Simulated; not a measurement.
# LiF: properties of a relaxed candidate, part 3 of 3

The task, for LiF: compute bands, density of states and charges, tighten the relaxation and compute its phonons.

DFT PBE, scalar-relativistic, plane waves, PAW. The steps go on from the part before.

## (5) Force constants and dispersion

The input, input.yaml:

```yaml
crystal:
  lattice:
    - [-2.9724543562, 2.9724543562, 3.8962732505]
    - [2.9724543562, -2.9724543562, 3.8962732505]
    - [2.9724543562, 2.9724543562, -3.8962732505]
  atoms:
    - { symbol: Li, position: [0.1737965297, 0.446395916, 0.0] }
    - { symbol: Li, position: [0.553604084, 0.553604084, 0.7274006137] }
    - { symbol: Li, position: [0.0, 0.0, 0.0] }
    - { symbol: Li, position: [0.8262034703, 0.8262034703, 0.2725993863] }
    - { symbol: Li, position: [0.446395916, 0.1737965297, 0.0] }
    - { symbol: F, position: [0.3311215311, 0.3311215311, 0.3019070249] }
    - { symbol: F, position: [0.9707854938, 0.6688784689, 0.0] }
    - { symbol: F, position: [0.6688784689, 0.9707854938, 0.0] }
    - { symbol: F, position: [0.0292145062, 0.0292145062, 0.6980929751] }
    - { symbol: F, position: [0.5, 0.5, 0.0] }
basis:
  ecutwfc: 420
kpoints:
  mp_grid: { grid: [6, 6, 6] }
hamiltonian:
  xc: pbe
scf:
  occupations: { method: fixed }
output:
  eigenvalues: true
phonons:
  method: dfpt
  dielectric: true
  rigid_motions: translations
  eigenvectors: true
  qmesh: [2, 2, 2]
  temperatures: { t_max: 1000, t_step: 100 }
  qpath:
    path:
      - [[0.0, 0.0, 0.0], [0.0, 0.0, 0.5], [0.25, 0.25, 0.25], [0.0, 0.5, 0.0], [0.0, 0.0, 0.0], [0.5, 0.5, -0.5], [0.39550288, 0.60449712, -0.39550288]]
      - [[-0.39550288, 0.39550288, 0.39550288], [0.0, 0.0, 0.0]]
      - [[0.0, 0.0, 0.5], [-0.29100576, 0.29100576, 0.5]]
      - [[0.5, 0.5, -0.29100576], [0.5, 0.5, -0.5]]
    npoints: 8
```

On the command line:

```bash
dft run input.yaml --threads 4 --pin off --max-ram 8192MiB --backend cpu --events-out ev --progress --plain --runs-dir out
```

What it wrote:

```text
Warning: phonons: the dynamical matrix that this run interpolates holds no multipole term above the dipole-dipole one, and a site of this crystal is no centre of inversion, so its interpolated transverse optical and acoustic branches and sound speeds can stay off near Gamma, and the density of states and the thermodynamics with them. What a run solves at a wave vector of phonons.qpoints, Gamma apart, where the deck admits one, is free of this, and under fd what a larger phonons.supercell samples
Warning: RAYON_NUM_THREADS=4 ignored (pool sized by the plan → 4); use --threads N
Engine: dft, x86_64-unknown-linux-gnu
Pseudopotentials: kind: paw
Pseudopotential: Li, paw, valence charge 3, recommended cutoff 420 eV (normal), Li.paw
Pseudopotential: F, paw, valence charge 7, recommended cutoff 420 eV (normal), F.paw
Functional definition: PBE
  parameter kappa = 0.804
  parameter beta = 0.06672455060314922
  exchange = pbe_x(kappa = kappa, mu = beta*pi^2/3)
  correlation = pbe_c(beta = beta)
Crystal: 10 atoms, lattice volume = 137.702 Å³
Basis set: ecut = 420 eV, 2657 PW (Γ), exchange–correlation on 80×80×80 points (8 copies of the dense FFT grid, shifted against one another)
Bands: 35, of which v1, the nominal top of the filled ones, is band 25 counted from 1 (24 counted from 0)
Symmetry: 8 space group operations
k-points: 112 of 216 (irreducible under 1 space group operation, time reversal used)
Non-local potential: Li, projectors of the file, l = 0: 3, l = 1: 2, l = 2: 1
Non-local potential: F, projectors of the file, l = 0: 2, l = 1: 2, l = 2: 1
PAW form: soft (Blöchl's): semilocal exchange-correlation on the pseudo side does not see the compensation charge
PAW one-centre angular grid: Li, 110 points (default); XC on 64 Gauss nodes
PAW one-centre angular grid: F, 110 points (default); XC on 64 Gauss nodes
Initial density: superposition of atomic densities (neutral atoms: chi_scale 0, normalization atom), corrected by the library's trained network
Initial wavefunctions: pseudopotential atomic-orbital guess
Functional: x = pbe(κ = 0.804, μ = 0.2195149727645171), c = pbe(β = 0.06672455060314922)
SCF iter   1: F=—  HF=-5079.997204 eV  |F-HF|=—  |Δ(HF+E_count)|=         —  Δρ=7.44e-4  dr2=5.51e-4  ethr=1.77e-3  ⟨swp⟩=4.2  Hψ=14591  notcnv=0  defer=888
preconditioner: auto → Resta (q_TF=auto, 2.304 Å⁻¹)  ε∞=2.3  [insulator: Δε(μ)=6.691 eV  Ē_g=17.248 eV  n_scr=26 (ndim 8)  ℏωp=20.0 eV  f_vac=0.323  ε∞_Penn≈2.3]
SCF iter   2: F=—  HF=-5079.997513 eV  |F-HF|=—  |Δ(HF+E_count)|=   3.09e-4  Δρ=4.14e-4  dr2=1.29e-4  ethr=1.10e-6  ⟨swp⟩=2.0  Hψ=6647  notcnv=0  defer=896
SCF iter   3: F=—  HF=-5079.998005 eV  |F-HF|=—  |Δ(HF+E_count)|=   4.93e-4  Δρ=1.63e-4  dr2=3.62e-5  ethr=2.58e-7  ⟨swp⟩=2.0  Hψ=5300  notcnv=0  defer=896
SCF iter   4: F=—  HF=-5079.998117 eV  |F-HF|=—  |Δ(HF+E_count)|=   1.12e-4  Δρ=2.67e-5  dr2=7.55e-7  ethr=7.24e-8  ⟨swp⟩=2.0  Hψ=5299  notcnv=0  defer=896
SCF iter   5: F=—  HF=-5079.998118 eV  |F-HF|=—  |Δ(HF+E_count)|=   1.11e-6  Δρ=1.81e-5  dr2=2.47e-7  ethr=1.51e-9  ⟨swp⟩=2.0  Hψ=5908  notcnv=0  defer=551
SCF iter   6: F=—  HF=-5079.998118 eV  |F-HF|=—  |Δ(HF+E_count)|=   4.56e-8  Δρ=3.70e-6  dr2=1.12e-8  ethr=4.94e-10  ⟨swp⟩=2.0  Hψ=5623  notcnv=0  defer=551
SCF iter   7: F=—  HF=-5079.998118 eV  |F-HF|=—  |Δ(HF+E_count)|=   8.45e-9  Δρ=6.94e-7  dr2=6.75e-10  ethr=2.24e-11  ⟨swp⟩=2.0  Hψ=6183  notcnv=0  defer=551
SCF iter   8: F=-5079.998118 eV  HF=-5079.998118 eV  |F-HF|=1.14e-10  |Δ(HF+E_count)|=   2.25e-9  Δρ=1.72e-7  dr2=4.64e-11  ethr=1.00e-12  ⟨swp⟩=13.3  Hψ=24851  notcnv=0
SCF 1 converged in 8 iterations: F = -5079.998118 eV  dr2 = 4.64e-11
NSCF: frozen V_eff on 4 k-points
DFPT response loops at Γ: preconditioner auto → none (the input reference at scf.mixing.eps_inf says where Resta's filter doesn't serve); β = 0.50; Broyden in place of MSR1
NSCF: frozen V_eff on 30 k-points
NSCF: frozen V_eff on 224 k-points
DFPT response loops at q = (0, 0, -0.5) (fractional): mixed as the last ones told, above
NSCF: frozen V_eff on 224 k-points
DFPT response loops at q = (0, -0.5, 0) (fractional): mixed as the last ones told, above
NSCF: frozen V_eff on 224 k-points
DFPT response loops at q = (-0.5, -0.5, -0.5) (fractional): mixed as the last ones told, above
SCF converged after 8 iterations
Free energy (F): -5079.998118 eV
Harris-Foulkes:  -5079.998118 eV  (|F-HF|=1.14e-10)
Internal energy: -5079.998118 eV  (E = F + TS)
E sigma→0 (E₀):  -5079.998118 eV
Fermi energy:    -2.807584 eV
--- Per-component energies (eV) ---
  E_band       = -759.337729
  E_kinetic    = 1149.835041
  E_local      = -4696.680250  (includes V_loc(G=0)·N_el)
  E_nonlocal   = 201.972611
  E_hartree    = 1783.466719
  E_xc         = -457.458920
  E_vxc        = -586.476320  (∫ρ·V_xc dr)
  E_paw        = -1108.780042  (= ΣΔE_a)
  E_vpaw       = -394.932701  (= ΣTr[D̂ρ^β])
  E_aug_tail   = 0.010375  (compensation charges beyond the density's cutoff)
  E_ewald      = -1952.363652
  E_smearing   = -0.000000  (= −TS)
  E_closure    = -0.000000  (closes the sum)
  Σ components = -5079.998118   (vs F -5079.998118, Δ=0.00e0)
--- Band table (eV; the first three rows and the last of 112) ---
  k-point 0: bands = ["-43.5306", "-43.5104", "-43.4564", "-43.4564", "-43.4364", "-22.0229", "-21.9875", "-21.8560", "-21.7297", "-21.7297", "-4.5191", "-4.5145", "-4.2811", "-3.9673", "-3.9673", "-3.5703", "-3.5703", "-3.5353", "-3.4969", "-2.9914", "-2.9914", "-2.9885", "-2.8258", "-2.8203", "-2.8203", "3.8946", "8.1176", "8.6577", "8.6577", "8.8089", "10.1677", "10.4077", "10.4077", "10.5113", "11.4898"]
  k-point 1: bands = ["-43.5291", "-43.5117", "-43.4565", "-43.4564", "-43.4365", "-22.0264", "-21.9831", "-21.8552", "-21.7313", "-21.7301", "-4.5709", "-4.4879", "-4.2573", "-4.0132", "-3.8985", "-3.5991", "-3.5731", "-3.4873", "-3.3690", "-3.0515", "-3.0501", "-2.9762", "-2.9223", "-2.8223", "-2.8153", "4.1760", "7.7426", "8.4135", "8.4374", "9.1036", "9.3741", "10.6288", "10.8233", "10.8474", "11.3906"]
  k-point 2: bands = ["-43.5261", "-43.5142", "-43.4565", "-43.4565", "-43.4370", "-22.0336", "-21.9742", "-21.8532", "-21.7345", "-21.7310", "-4.6536", "-4.4271", "-4.1932", "-4.0920", "-3.7552", "-3.6162", "-3.5540", "-3.4511", "-3.2017", "-3.1547", "-3.1139", "-3.0617", "-2.9850", "-2.8741", "-2.8091", "4.9092", "7.4025", "7.7809", "7.9878", "8.1543", "10.3152", "10.3502", "10.5729", "11.3697", "12.1826"]
  k-point 111: bands = ["-43.5204", "-43.5185", "-43.4565", "-43.4565", "-43.4383", "-22.0536", "-21.9542", "-21.8513", "-21.7341", "-21.7341", "-4.8350", "-4.2916", "-4.0344", "-3.7403", "-3.6756", "-3.5896", "-3.5896", "-3.4872", "-3.4872", "-3.1645", "-3.1645", "-3.0204", "-3.0204", "-3.0190", "-2.8637", "5.9051", "6.5772", "6.8166", "7.4459", "7.4459", "10.6907", "11.7859", "11.7859", "11.8142", "12.6959"]
--- Phonons (Γ-DFPT): 8 representative perturbations + reference, on 112 of 216 k-points (Σ response iterations 31) ---
  k mesh reduced under 1 symmetry operation, with k and −k counted as one. Each operation leaves every solved perturbation unchanged. A smaller set is not considered because the run solves the response to a homogeneous field
  ASR residual: 1.456e-4 → 0.000e0 eV/Å²; symmetrization residual: 1.484e-6 eV/Å²
  ASR residual per site (eV/Å²): 1.46e-4 1.46e-4 2.59e-5 1.46e-4 1.46e-4 5.94e-5 5.94e-5 5.94e-5 5.94e-5 5.17e-5
  Γ frequencies (cm⁻¹): 0.00 0.00 0.00 86.20 86.20 87.04 140.27 199.89 226.22 226.22 239.66 260.05 263.02 263.02 289.08 289.08 303.31 356.96 366.40 366.40 371.45 418.61 418.61 429.73 457.11 546.49 546.49 551.45 653.22 689.61
  ε∞ (high-frequency dielectric tensor):
        1.646319     0.000000    -0.000000
        0.000000     1.646319    -0.000000
       -0.000000    -0.000000     1.659300
  ε⁰ (static dielectric tensor: ions relaxed, cell fixed):
        3.660807    -0.000000    -0.000000
       -0.000000     3.660807     0.000000
       -0.000000     0.000000     4.021650
  ε⁰ − ε∞ (ionic part):
        2.014489    -0.000000    -0.000000
       -0.000000     2.014489     0.000000
       -0.000000     0.000000     2.362350
  softest optical mode at Γ: 86.20 cm⁻¹; the repairs (sum rule, projections) moved no ω² at Γ by more than (3.50 cm⁻¹)²
  Born effective charges Z* (e; rows j = field, columns β = displacement):
    site 0:
         0.96373   -0.11142    0.01794
        -0.11142    0.96373   -0.01794
         0.01294   -0.01294    0.93301
    site 1:
         0.96373    0.11142    0.01794
         0.11142    0.96373    0.01794
         0.01294    0.01294    0.93301
    site 2:
         0.85023   -0.00000   -0.00000
         0.00000    0.85023   -0.00000
        -0.00000    0.00000    1.13017
    site 3:
         0.96373    0.11142   -0.01794
         0.11142    0.96373   -0.01794
        -0.01294   -0.01294    0.93301
    site 4:
         0.96373   -0.11142   -0.01794
        -0.11142    0.96373    0.01794
        -0.01294    0.01294    0.93301
    site 5:
        -0.96768   -0.15063    0.00496
        -0.15063   -0.96768    0.00496
         0.00703    0.00703   -0.92418
    site 6:
        -0.96768    0.15063    0.00496
         0.15063   -0.96768   -0.00496
         0.00703   -0.00703   -0.92418
    site 7:
        -0.96768    0.15063   -0.00496
         0.15063   -0.96768    0.00496
        -0.00703    0.00703   -0.92418
    site 8:
        -0.96768   -0.15063   -0.00496
        -0.15063   -0.96768   -0.00496
        -0.00703   -0.00703   -0.92418
    site 9:
        -0.83445   -0.00000    0.00000
         0.00000   -0.83445   -0.00000
         0.00000    0.00000   -1.16551
  Z* charge neutrality: 5.653e-5 e pre-enforcement
  k-mesh period / interband length: 34.4 Å / 0.70 Å = 48.91 at k = (0.0000, 0.0000, 0.0000), direct gap 6.715 eV — 14 or more, which is no proof of convergence
  optical modes at Γ without the LO–TO term, one row a degenerate level:
      ω (cm⁻¹)  modes    IR ((D/Å)²/amu)
         86.20      2             0.0010
         87.04      1             0.0000
        140.27      1             0.0000
        199.89      1             0.0000
        226.22      2             3.1024
        239.66      1             0.0000
        260.05      1             0.0000
        263.02      2             0.0016
        289.08      2             4.0513
        303.31      1             3.6539
        356.96      1             8.9454
        366.40      2             3.9532
        371.45      1             0.0000
        418.61      2             9.2508
        429.73      1             0.0000
        457.11      1             8.6797
        546.49      2            20.4937
        551.45      1             0.2816
        653.22      1             0.0000
        689.61      1             0.0642
  optical modes at Γ + LO–TO along q̂ = [1.0000, 0.0000, 0.0000]:
      ω (cm⁻¹)  modes    IR ((D/Å)²/amu)
         86.20      1             0.0005
         86.21      1             0.0001
         87.04      1             0.0000
        140.27      1             0.0000
        199.89      1             0.0000
        226.22      1             1.5512
        237.82      1             0.1978
        239.66      1             0.0000
        260.05      1             0.0000
        263.02      1             0.0008
        263.03      1             0.0001
        289.08      1             2.0257
        303.31      1             3.6539
        304.44      1             0.4132
        356.96      1             8.9454
        366.40      1             1.9766
        371.45      1             0.0000
        376.69      1             0.2883
        418.61      1             4.6254
        429.73      1             0.0000
        451.90      1             1.5549
        457.11      1             8.6797
        546.49      1            10.2469
        551.45      1             0.2816
        653.22      1             0.0000
        663.10      1            17.9727
        689.61      1             0.0642
  optical modes at Γ + LO–TO along q̂ = [0.0000, 1.0000, 0.0000]:
      ω (cm⁻¹)  modes    IR ((D/Å)²/amu)
         86.20      1             0.0005
         86.21      1             0.0001
         87.04      1             0.0000
        140.27      1             0.0000
        199.89      1             0.0000
        226.22      1             1.5512
        237.82      1             0.1978
        239.66      1             0.0000
        260.05      1             0.0000
        263.02      1             0.0008
        263.03      1             0.0001
        289.08      1             2.0257
        303.31      1             3.6539
        304.44      1             0.4132
        356.96      1             8.9454
        366.40      1             1.9766
        371.45      1             0.0000
        376.69      1             0.2883
        418.61      1             4.6254
        429.73      1             0.0000
        451.90      1             1.5549
        457.11      1             8.6797
        546.49      1            10.2469
        551.45      1             0.2816
        653.22      1             0.0000
        663.10      1            17.9727
        689.61      1             0.0642
  optical modes at Γ + LO–TO along q̂ = [0.0000, 0.0000, 1.0000]:
      ω (cm⁻¹)  modes    IR ((D/Å)²/amu)
         86.20      2             0.0010
         87.04      1             0.0000
        140.27      1             0.0000
        199.89      1             0.0000
        226.22      2             3.1024
        239.66      1             0.0000
        260.05      1             0.0000
        263.02      2             0.0016
        289.08      2             4.0513
        315.01      1             0.1403
        366.40      2             3.9532
        371.45      1             0.0000
        404.22      1             0.9704
        418.61      2             9.2508
        429.73      1             0.0000
        546.49      2            20.4937
        547.05      1             0.8486
        608.89      1            19.1631
        653.22      1             0.0000
        690.83      1             0.5025
--- Phonons (arbitrary-q DFPT): 4 irreducible q on the 2×2×2 mesh ---
  q = [0.0000, 0.0000, 0.0000] (star 1, of the zone-centre solve; hermiticity 2.99e-7, symmetrization 7.93e-8): -0.00 -0.00 -0.00 86.20 86.20 87.04 140.27 199.89 226.22 226.22 239.66 260.05 263.02 263.02 289.08 289.08 303.31 356.96 366.40 366.40 371.45 418.61 418.61 429.73 457.11 546.49 546.49 551.45 653.22 689.61
  q = [0.0000, 0.0000, -0.5000] (star 2, 12 solved perturbations in 948 linear systems a pass and spin channel, the states on 112 of 216 k-point pairs; hermiticity 2.55e-6, symmetrization 7.13e-7): 63.86 69.45 74.52 113.11 126.66 129.71 150.91 186.29 194.47 207.10 210.69 214.67 229.45 267.72 296.45 296.97 301.40 342.53 358.50 371.23 387.82 425.23 445.16 467.11 487.94 550.56 564.19 583.23 681.72 708.19
  q = [0.0000, -0.5000, 0.0000] (star 4, 18 solved perturbations in 1752 linear systems a pass and spin channel, the states on 112 of 216 k-point pairs; hermiticity 3.14e-6, symmetrization 7.11e-7): 98.18 110.78 112.33 119.64 137.75 144.81 167.82 171.57 189.31 192.19 209.11 230.04 231.29 239.10 295.03 298.57 311.24 320.85 347.79 374.60 389.46 417.15 439.89 478.83 489.06 558.09 584.70 611.65 661.76 690.64
  q = [-0.5000, -0.5000, -0.5000] (star 1, 8 solved perturbations in 512 linear systems a pass and spin channel, the states on 112 of 216 k-point pairs; hermiticity 6.18e-6, symmetrization 8.76e-7): 59.08 111.86 114.15 114.15 130.08 130.08 152.93 169.27 201.33 201.33 214.20 214.20 224.72 284.74 294.97 294.97 304.47 333.26 333.26 360.29 386.63 423.97 454.21 454.21 538.44 557.41 557.41 611.35 641.98 715.34
  sum rule: each row above includes the acoustic sum rule's correction from the zone centre's row sums; it moved no ω² by more than (3.23 cm⁻¹)²
  mesh force constants: q→R imaginary residual 7.63e-18; ASR residual 1.456e-4 → 0.000e0 eV/Å²; symmetrization residual 7.105e-15 eV/Å²
  interpolated dispersion: 77 rows × 30 modes
  density of states and harmonic sums: on the 14×14×16 q-mesh, interpolated from the force constants of a 2×2×2 supercell (with the dipole–dipole term)
  largest difference from the sums on the solved wave vectors: F 8.53e-2 eV, S 1.18e-4 and C_V 3.19e-5 eV/K
  zero-point energy: 0.592987 eV/cell   skipped modes (ω ≤ 0): 3   left out of the sums: 3.19e-5 of the cell's modes: C_V's classical limit lies that fraction below 3 k_B per atom; for a crystal, a wire or a layer, F and S can be off by more, and a phonons.interpolated_qmesh denser along its periods is the remedy for the sampling
```

It took 13 min on 4 threads of Intel Xeon Platinum 8259CL at 2.50GHz (Skylake/Cascade Lake), shared host; peak memory 2.2 GiB.

Frequencies at the path's corners, from the force constants of the 2×2×2 mesh (cm⁻¹):

```
point                                                                                                             frequencies
    X    64 70 74 113 127 130 151 186 194 207 211 215 229 268 296 297 301 342 358 371 388 425 445 467 488 551 564 583 682 708
    P   82 82 114 125 125 131 148 157 192 201 201 220 243 243 301 301 329 348 348 368 373 430 473 473 479 558 564 564 686 704
    N  98 111 112 120 138 145 168 172 189 192 209 230 231 239 295 299 311 321 348 375 390 417 440 479 489 558 585 612 662 691
    M  59 112 114 114 130 130 153 169 201 201 214 214 225 285 295 295 304 333 333 360 387 424 454 454 538 557 557 611 642 715
    S  72 101 122 126 129 133 152 172 196 199 215 220 231 278 287 295 299 333 338 359 381 424 453 459 523 557 574 610 646 710
   S0  72 101 122 126 129 133 152 172 196 199 215 220 231 278 287 295 299 333 338 359 381 424 453 459 523 557 574 610 646 710
    R   82 95 109 116 131 152 155 173 187 200 212 223 239 263 288 295 301 334 341 362 382 425 445 470 511 565 568 607 652 708
    G   82 95 109 116 131 152 155 173 187 200 212 223 239 263 288 295 301 334 341 362 382 425 445 470 511 565 568 607 652 708
```

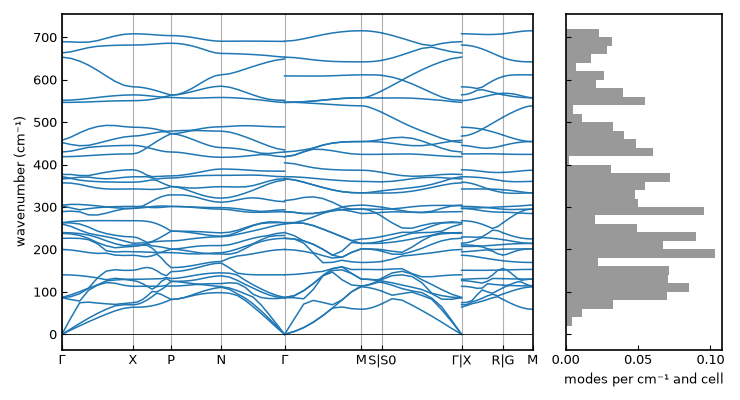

Phonon dispersion and density of states; imaginary frequencies are drawn below zero; the LO field is included.

Harmonic thermodynamics from phthermo.tsv, per atom:

| T (K) | F_vib (meV) | S (k_B) | C_V (k_B) |
| --- | --- | --- | --- |
| 0 | 59.3 | 0.00 | 0.00 |
| 100 | 57.4 | 0.65 | 1.06 |
| 200 | 47.2 | 1.70 | 1.97 |
| 300 | 28.6 | 2.59 | 2.41 |
| 400 | 3.0 | 3.32 | 2.63 |
| 500 | -28.3 | 3.92 | 2.75 |
| 600 | -64.4 | 4.43 | 2.82 |
| 700 | -104.5 | 4.87 | 2.87 |
| 800 | -148.2 | 5.26 | 2.90 |
| 900 | -194.9 | 5.60 | 2.92 |
| 1000 | -244.5 | 5.91 | 2.93 |

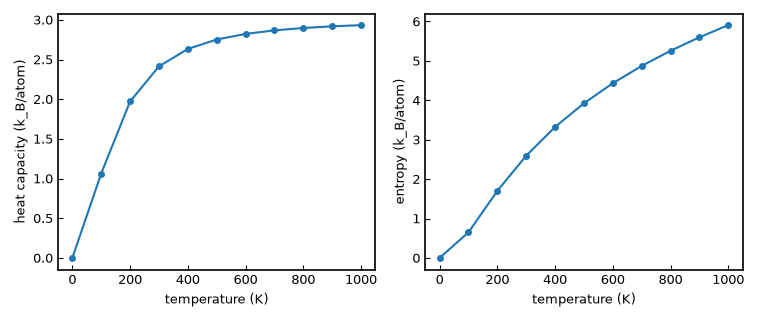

Harmonic heat capacity and entropy; the classical limit of the heat capacity is 3 k_B.

## (6) Outcome

The summary covers parts 1 to 3.

| quantity | value |
| --- | --- |
| gap | 6.71 eV, indirect on the path |
| Bader charges | Li +0.90, F -0.90 e |
| highest frequency on the q mesh (Γ without the LO field) | 715 cm⁻¹ |
| zero-point energy | 59.3 meV/atom |
| S and C_V at 300 K | 2.59 and 2.41 k_B/atom |

What this shows: The gap is 6.71 eV, with the valence top between S0 and Γ and the conduction bottom at Γ on the path. Of the projected weight, the top eV of the valence band is F 2p (99 %), and the lowest eV of the conduction band Li 2s (80 %). Bader charges of up to 0.9 e point to largely ionic bonding. ELF agrees: its highest values form a closed shell around F. No mode on the 2×2×2 mesh is imaginary. The q mesh is coarse, so values between its points are rough. At 300 K the heat capacity has reached 80 % of the Dulong–Petit value.
